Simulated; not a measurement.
# Ga$_{13}$Sb$_{14}$H$_{34}$ (charge +2): single-point calculation

- system: Ga$_{13}$Sb$_{14}$H$_{34}$ (Ga13Sb14 wurtzite other sphere), charge +2, multiplicity 2
- method: UKS PBE-d4/def2-TZVPPP

The geometry comes from this level: PBE-D4/def2-SVP.

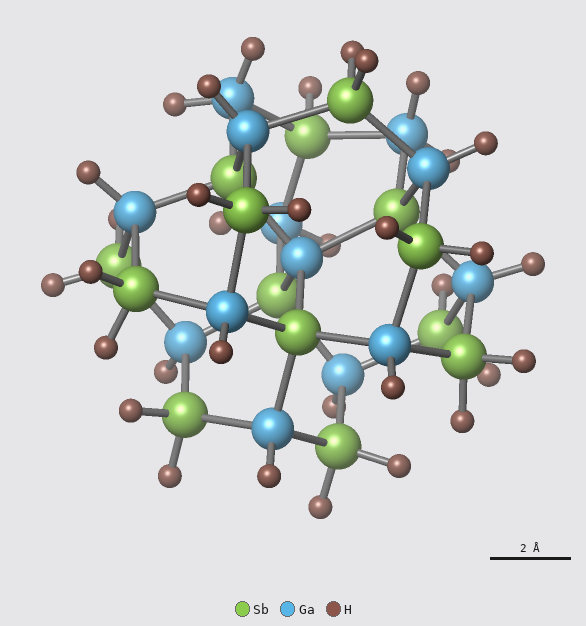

The input geometry (ball-and-stick view, seen at a tilt). Sticks mark near contacts. Bond lengths as drawn: Ga–H 1.57 to 1.58 Å, Ga–Sb 2.63 to 2.76 Å and H–Sb 1.71 to 1.72 Å.

**Outcome**

| quantity | value |
| --- | --- |
| outcome | refused by the program |
| hardware | 10 CPU threads, shared host |

This input holds a deliberate fault: basis. The program refused the input: “[file] can't be read: No such file or directory (os error 2)”

**Input file**
```yaml
crystal:
  periodic: [false, false, false]
  atoms:
    - {symbol: Sb, position_ang: [-1.983182, -3.755640, -2.247558]}
    - {symbol: Ga, position_ang: [-2.039575, -3.874559, 0.473499]}
    - {symbol: Sb, position_ang: [-4.177064, -2.405487, 1.144391]}
    - {symbol: Sb, position_ang: [-4.244732, 0.164016, -2.251734]}
    - {symbol: Ga, position_ang: [-4.375436, 0.179198, 0.469168]}
    - {symbol: Sb, position_ang: [1.985363, -3.755970, -2.244828]}
    - {symbol: Ga, position_ang: [0.002152, -2.435849, -3.498214]}
    - {symbol: Ga, position_ang: [2.035514, -3.875250, 0.476517]}
    - {symbol: Sb, position_ang: [-0.002334, -2.438078, 1.322650]}
    - {symbol: Ga, position_ang: [0.008613, -2.599046, 4.077470]}
    - {symbol: Sb, position_ang: [0.000659, -0.002743, -2.431933]}
    - {symbol: Ga, position_ang: [-2.103983, 1.215961, -3.500125]}
    - {symbol: Ga, position_ang: [-0.000245, -0.002701, 0.250426]}
    - {symbol: Sb, position_ang: [-2.109762, 1.216497, 1.320510]}
    - {symbol: Sb, position_ang: [-0.000502, 0.000306, 4.665641]}
    - {symbol: Ga, position_ang: [-2.254822, 1.293751, 4.074699]}
    - {symbol: Sb, position_ang: [-2.260129, 3.594221, -2.247071]}
    - {symbol: Ga, position_ang: [-2.337849, 3.699532, 0.474260]}
    - {symbol: Sb, position_ang: [4.173769, -2.408010, 1.148948]}
    - {symbol: Sb, position_ang: [4.245144, 0.161933, -2.247952]}
    - {symbol: Ga, position_ang: [2.106495, 1.214760, -3.499259]}
    - {symbol: Ga, position_ang: [4.374100, 0.176418, 0.473188]}
    - {symbol: Sb, position_ang: [2.108734, 1.216260, 1.322105]}
    - {symbol: Ga, position_ang: [2.249988, 1.300738, 4.076504]}
    - {symbol: Sb, position_ang: [2.259634, 3.593388, -2.247288]}
    - {symbol: Ga, position_ang: [2.337745, 3.698473, 0.473833]}
    - {symbol: Sb, position_ang: [0.000204, 4.819133, 1.148818]}
    - {symbol: H, position_ang: [-1.948816, -5.357432, -2.859375]}
    - {symbol: H, position_ang: [-3.472771, -3.309879, -2.972656]}
    - {symbol: H, position_ang: [-2.181319, -5.392400, 0.871331]}
    - {symbol: H, position_ang: [-5.644910, -3.253881, 0.886878]}
    - {symbol: H, position_ang: [-4.190182, -2.410810, 2.854545]}
    - {symbol: H, position_ang: [-4.614461, -1.346138, -2.977009]}
    - {symbol: H, position_ang: [-5.609050, 1.004100, -2.863166]}
    - {symbol: H, position_ang: [-5.758153, 0.821446, 0.866388]}
    - {symbol: H, position_ang: [1.950445, -5.357343, -2.857581]}
    - {symbol: H, position_ang: [3.476225, -3.311203, -2.968113]}
    - {symbol: H, position_ang: [0.003016, -2.577132, -5.065421]}
    - {symbol: H, position_ang: [2.176544, -5.393232, 0.874188]}
    - {symbol: H, position_ang: [-1.387593, -3.283492, 4.364350]}
    - {symbol: H, position_ang: [1.415672, -3.267835, 4.349872]}
    - {symbol: H, position_ang: [-2.223313, 1.288094, -5.067534]}
    - {symbol: H, position_ang: [-0.001581, 0.000943, 6.386120]}
    - {symbol: H, position_ang: [-3.538719, 0.413283, 4.352236]}
    - {symbol: H, position_ang: [-2.145605, 2.845877, 4.356772]}
    - {symbol: H, position_ang: [-3.670950, 4.355579, -2.856280]}
    - {symbol: H, position_ang: [-1.138260, 4.669964, -2.973340]}
    - {symbol: H, position_ang: [-3.584728, 4.576898, 0.871388]}
    - {symbol: H, position_ang: [5.640637, -3.257270, 0.888680]}
    - {symbol: H, position_ang: [4.188577, -2.414098, 2.859064]}
    - {symbol: H, position_ang: [4.615429, -1.347794, -2.973825]}
    - {symbol: H, position_ang: [5.610443, 1.002011, -2.857199]}
    - {symbol: H, position_ang: [2.227141, 1.285226, -5.066624]}
    - {symbol: H, position_ang: [5.757160, 0.818023, 0.870421]}
    - {symbol: H, position_ang: [3.536606, 0.425263, 4.357354]}
    - {symbol: H, position_ang: [2.135651, 2.853288, 4.354252]}
    - {symbol: H, position_ang: [1.131635, 4.664165, -2.971350]}
    - {symbol: H, position_ang: [3.666150, 4.360922, -2.858654]}
    - {symbol: H, position_ang: [3.584806, 4.575678, 0.870751]}
    - {symbol: H, position_ang: [0.000393, 4.834173, 2.859020]}
    - {symbol: H, position_ang: [0.000479, 6.514356, 0.890153]}
basis:
  gaussian: {orbitals: def2-TZVPPP, fitting: {mean_field: def2-universal-jkfit}, final_grid: {core_spheres: 20, valence_spheres: 16, degree: 47}, nuclear_model: gaussian}
total_charge: 2
magnetization: {spin_polarized: true, initial_magnetization: 1}
hamiltonian: {xc: {name: PBE}, dispersion: d4}
output: {forces: true}
```

Launch command:
```bash
dft run in.yaml --threads 10 --pin off --events-out ev --progress --plain --max-ram 110592MiB --backend cuda --devices 0, --max-vram 75GiB
```

**Output**
```
Error: [file] can't be read: No such file or directory (os error 2)
```

Time and hardware: the run behind this (61 atoms in its input) lasted 0.05 s of wall time on one NVIDIA H100 GPU, with 10 threads of AMD EPYC 7R13. The machine was shared, and the program was a development build.
